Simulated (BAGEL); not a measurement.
**doublet BPNH4F+: levels of theory compared**

Aim: a comparison of 5 runs (UHF/STO-3G, ROHF/6-31G*, UHF/6-31G*, ROHF/cc-pVDZ, UHF/cc-pVDZ) of doublet BPNH4F+. 

The calculation is run with BAGEL 1.2.2.

2 further runs of the same task are left out: 1 that didn't finish, 1 set aside as unsound or not needed.

## (1) The structure to begin with

The species is BPNH4F+ (8 atoms), meant as a doublet with charge +1. SMILES of the parent species: `NB(F)P`. Geometry: relaxed at GFN2-xTB. This is one conformer, not always the lowest. That shape belongs to the parent species and isn't relaxed for this state.

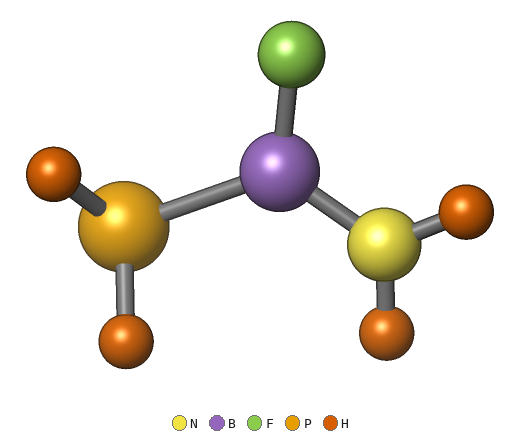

Viewed from a chosen angle; nitrogen yellow, boron purple, fluorine green, phosphorus amber, hydrogen orange.

## (2) A single-point energy at UHF/STO-3G (density fitting with qzvpp-jkfit) (run 1)

The input, input.json:

```json
{ "bagel" : [

{
  "title" : "molecule",
  "basis" : "sto-3g",
  "df_basis" : "qzvpp-jkfit",
  "angstrom" : "true",
  "geometry" : [
    { "atom" : "N", "xyz" : [      -0.096110,       1.294230,       0.302850 ] },
    { "atom" : "B", "xyz" : [       0.539620,       0.089190,       0.057030 ] },
    { "atom" : "F", "xyz" : [       1.831970,       0.138040,      -0.281020 ] },
    { "atom" : "P", "xyz" : [      -0.302770,      -1.623590,       0.280170 ] },
    { "atom" : "H", "xyz" : [       0.384560,       2.176350,       0.239070 ] },
    { "atom" : "H", "xyz" : [      -1.054820,       1.376360,       0.589990 ] },
    { "atom" : "H", "xyz" : [       0.204880,      -2.175180,      -0.882610 ] },
    { "atom" : "H", "xyz" : [      -1.507340,      -1.275400,      -0.305480 ] }
  ]
},

{
  "title" : "uhf",
  "charge" : 1,
  "nopen" : 1
},

{
  "title" : "print",
  "file" : "orbitals.molden",
  "orbitals" : "true"
}

]}
```

Command:

```bash
$ BAGEL_NUM_THREADS=1 BAGEL input.json > input.out
```

The log of the run:

```text
* using 1 threads per process

  ===============================================================
  ===============================================================

  *** Geometry ***

  { "atom" : "N", "xyz" : [     -0.181622,      2.445740,      0.572304 ] },
  { "atom" : "B", "xyz" : [      1.019734,      0.168545,      0.107771 ] },
  { "atom" : "F", "xyz" : [      3.461922,      0.260858,     -0.531051 ] },
[... 4 lines of this table left out ...]
  { "atom" : "H", "xyz" : [     -2.848460,     -2.410157,     -0.577274 ] },

  Number of auxiliary basis functions:      429

  Since a DF basis is specified, we compute 2- and 3-index integrals:
    o Being stored without compression. Storage requirement is 0.003 GB

  Number of basis functions:       28
  Number of electrons      :       40

    * METHOD: MOLECULE                             0.11

  *** Open-shell HF ***

  === Nuclear Repulsion ===
   148.2580334470

      * DIIS with orbital gradients will be used.

  === UHF iteration (sto-3g) ===
      0       -515.16951950          0.03472927           0.02
      1       -515.25266157          0.01109037           0.02
      2       -515.26157997          0.00407765           0.02
[... 14 lines of this table left out ...]
     17       -515.26370588          0.00000001           0.02
    * SCF iteration converged.

    * S^2 (UHF) is 0.7552

    * Permanent dipole moment:
           (    1.386493,     1.063432,    -0.291180) a.u.

    * METHOD: UHF                                  0.47

    * METHOD: PRINT                                0.00

  ===============================================================
```

Wall time 0.74 s (1 thread of Arm Neoverse V2, shared host).

## (3) The energy at ROHF/6-31G(d) (density fitting with qzvpp-jkfit, spherical functions) (run 2)

The input, hf.json:

```json
{ "bagel": [

{
  "title": "molecule",
  "basis": "6-31gs.json",
  "df_basis": "qzvpp-jkfit",
  "angstrom": true,
  "geometry": [
    { "atom": "N", "xyz": [   -0.096110,    1.294230,    0.302850 ] },
    { "atom": "B", "xyz": [    0.539620,    0.089190,    0.057030 ] },
    { "atom": "F", "xyz": [    1.831970,    0.138040,   -0.281020 ] },
    { "atom": "P", "xyz": [   -0.302770,   -1.623590,    0.280170 ] },
    { "atom": "H", "xyz": [    0.384560,    2.176350,    0.239070 ] },
    { "atom": "H", "xyz": [   -1.054820,    1.376360,    0.589990 ] },
    { "atom": "H", "xyz": [    0.204880,   -2.175180,   -0.882610 ] },
    { "atom": "H", "xyz": [   -1.507340,   -1.275400,   -0.305480 ] }
  ]
},
{
  "title": "rohf",
  "charge": 1,
  "nopen": 1
},
{
  "title": "print",
  "file": "orbitals.molden",
  "orbitals": true
}

]}
```

The basis set 6-31G* is read from a file made from the Basis Set Exchange's data (not shown).

Command:

```bash
$ BAGEL_NUM_THREADS=1 BAGEL hf.json > hf.out
```

The log of the run:

```text
* using 1 threads per process

  ===============================================================
  ===============================================================

  *** Geometry ***

  { "atom" : "N", "xyz" : [     -0.181622,      2.445740,      0.572304 ] },
  { "atom" : "B", "xyz" : [      1.019734,      0.168545,      0.107771 ] },
  { "atom" : "F", "xyz" : [      3.461922,      0.260858,     -0.531051 ] },
[... 4 lines of this table left out ...]
  { "atom" : "H", "xyz" : [     -2.848460,     -2.410157,     -0.577274 ] },

  Number of auxiliary basis functions:      429

  Since a DF basis is specified, we compute 2- and 3-index integrals:
    o Being stored without compression. Storage requirement is 0.016 GB

  Number of basis functions:       68
  Number of electrons      :       40

    * METHOD: MOLECULE                             0.14

  *** Open-shell HF ***

  === Nuclear Repulsion ===
   148.2580334470

      * DIIS with orbital gradients will be used.

  === ROHF iteration (6-31gs.json) ===
      0       -521.14999384          0.04929689           0.06
      1       -521.32168566          0.02935787           0.06
      2       -521.36854468          0.01739049           0.06
[... 16 lines of this table left out ...]
     19       -521.39337288          0.00000001           0.06
    * SCF iteration converged.

    * S^2 (ROHF) is 0.7500

    * Permanent dipole moment:
           (    1.644878,     1.019541,    -0.405551) a.u.

    * METHOD: ROHF                                 1.36

    * METHOD: PRINT                                0.01

  ===============================================================
```

Wall time 1.7 s (1 thread of Arm Neoverse V2, shared host).

Run 3 isn't shown in full; the table further down has it.

## (4) A single-point energy at ROHF/cc-pVDZ (density fitting with qzvpp-jkfit) (run 4)

input.json, as its differences from that of step 2:

```diff
@@ -4,3 +4,3 @@
   "title" : "molecule",
-  "basis" : "sto-3g",
+  "basis" : "cc-pvdz.json",
   "df_basis" : "qzvpp-jkfit",
@@ -19,13 +19,5 @@
 
-{
-  "title" : "uhf",
-  "charge" : 1,
-  "nopen" : 1
-},
+{ "title" : "rohf", "charge" : 1, "nopen" : 1 },
 
-{
-  "title" : "print",
-  "file" : "orbitals.molden",
-  "orbitals" : "true"
-}
+{ "title" : "print", "file" : "orbitals.molden", "orbitals" : "true" }
```

The basis set cc-pVDZ is read from a file made from the Basis Set Exchange's data (not shown).

Command:

```bash
$ BAGEL_NUM_THREADS=1 BAGEL input.json > input.out
```

The log of the run:

```text
* using 1 threads per process

  ===============================================================
  ===============================================================

  *** Geometry ***

  { "atom" : "N", "xyz" : [     -0.181622,      2.445740,      0.572304 ] },
  { "atom" : "B", "xyz" : [      1.019734,      0.168545,      0.107771 ] },
  { "atom" : "F", "xyz" : [      3.461922,      0.260858,     -0.531051 ] },
[... 4 lines of this table left out ...]
  { "atom" : "H", "xyz" : [     -2.848460,     -2.410157,     -0.577274 ] },

  Number of auxiliary basis functions:      429

  Since a DF basis is specified, we compute 2- and 3-index integrals:
    o Being stored without compression. Storage requirement is 0.022 GB

  Number of basis functions:       80
  Number of electrons      :       40

    * METHOD: MOLECULE                             0.15

  *** Open-shell HF ***

  === Nuclear Repulsion ===
   148.2580334470

      * DIIS with orbital gradients will be used.

  === ROHF iteration (cc-pvdz.json) ===
      0       -521.10767516          0.04088685           0.08
      1       -521.32489609          0.02723589           0.08
      2       -521.39243649          0.01536070           0.08
[... 15 lines of this table left out ...]
     18       -521.43025249          0.00000001           0.07
    * SCF iteration converged.

    * S^2 (ROHF) is 0.7500

    * Permanent dipole moment:
           (    1.683475,     0.968605,    -0.365766) a.u.

    * METHOD: ROHF                                 1.56

    * METHOD: PRINT                                0.01

  ===============================================================
```

Run time: 1.9 s. Hardware: 1 thread of Arm Neoverse V2, shared host; peak memory 0.099 GiB.

## (5) The energy at UHF/cc-pVDZ (density fitting with qzvpp-jkfit) (run 5)

The input, hf.json:

```json
{ "bagel": [

{
  "title": "molecule",
  "basis": "cc-pvdz.json",
  "df_basis": "qzvpp-jkfit",
  "angstrom": true,
  "geometry": [
    { "atom": "N", "xyz": [      -0.096110,       1.294230,       0.302850 ] },
    { "atom": "B", "xyz": [       0.539620,       0.089190,       0.057030 ] },
    { "atom": "F", "xyz": [       1.831970,       0.138040,      -0.281020 ] },
    { "atom": "P", "xyz": [      -0.302770,      -1.623590,       0.280170 ] },
    { "atom": "H", "xyz": [       0.384560,       2.176350,       0.239070 ] },
    { "atom": "H", "xyz": [      -1.054820,       1.376360,       0.589990 ] },
    { "atom": "H", "xyz": [       0.204880,      -2.175180,      -0.882610 ] },
    { "atom": "H", "xyz": [      -1.507340,      -1.275400,      -0.305480 ] }
  ]
},

{
  "title": "uhf",
  "charge": 1,
  "nopen": 1
},

{
  "title": "print",
  "file": "orbitals.molden",
  "orbitals": true
}

]}
```

The basis set cc-pVDZ is read from a file made from the Basis Set Exchange's data (not shown).

Command:

```bash
$ BAGEL_NUM_THREADS=1 BAGEL hf.json > hf.out
```

The log of the run:

```text
* using 1 threads per process

  ===============================================================
  ===============================================================

  *** Geometry ***

  { "atom" : "N", "xyz" : [     -0.181622,      2.445740,      0.572304 ] },
  { "atom" : "B", "xyz" : [      1.019734,      0.168545,      0.107771 ] },
  { "atom" : "F", "xyz" : [      3.461922,      0.260858,     -0.531051 ] },
[... 4 lines of this table left out ...]
  { "atom" : "H", "xyz" : [     -2.848460,     -2.410157,     -0.577274 ] },

  Number of auxiliary basis functions:      429

  Since a DF basis is specified, we compute 2- and 3-index integrals:
    o Being stored without compression. Storage requirement is 0.022 GB

  Number of basis functions:       80
  Number of electrons      :       40

    * METHOD: MOLECULE                             0.15

  *** Open-shell HF ***

  === Nuclear Repulsion ===
   148.2580334470

      * DIIS with orbital gradients will be used.

  === UHF iteration (cc-pvdz.json) ===
      0       -521.10767516          0.04088685           0.07
      1       -521.32920687          0.02702757           0.07
      2       -521.39715346          0.01511214           0.07
[... 20 lines of this table left out ...]
     23       -521.43302782          0.00000001           0.07
    * SCF iteration converged.

    * S^2 (UHF) is 0.7589

    * Permanent dipole moment:
           (    1.681924,     0.956923,    -0.361823) a.u.

    * METHOD: UHF                                  1.92

    * METHOD: PRINT                                0.01

  ===============================================================
```

Wall time 2.2 s (1 thread of Arm Neoverse V2, shared host); peak memory 0.099 GiB.

## (6) Overview of the runs

| run | level | energy (Eh) | ⟨S²⟩ | wall time |
| --- | --- | --- | --- | --- |
| 1 | UHF/STO-3G (density fitting with qzvpp-jkfit) | -515.263706 | 0.755 | 0.74 s |
| 2 | ROHF/6-31G* (density fitting with qzvpp-jkfit, spherical functions) | -521.393373 | 0.750 | 1.7 s |
| 3 | UHF/6-31G* (density fitting with qzvpp-jkfit, spherical functions) | -521.395873 | 0.758 | 1.8 s |
| 4 | ROHF/cc-pVDZ (density fitting with qzvpp-jkfit) | -521.430252 | 0.750 | 1.9 s |
| 5 | UHF/cc-pVDZ (density fitting with qzvpp-jkfit) | -521.433028 | 0.759 | 2.2 s |

## (7) Results

| quantity | value |
| --- | --- |
| run 5: total energy | -521.43303 Eh |
| run 5: ⟨S²⟩ | 0.759 |

What this shows: In run 1 the basis is minimal, so the values are rough. All runs together took 8.4 s, the longest 2.2 s.
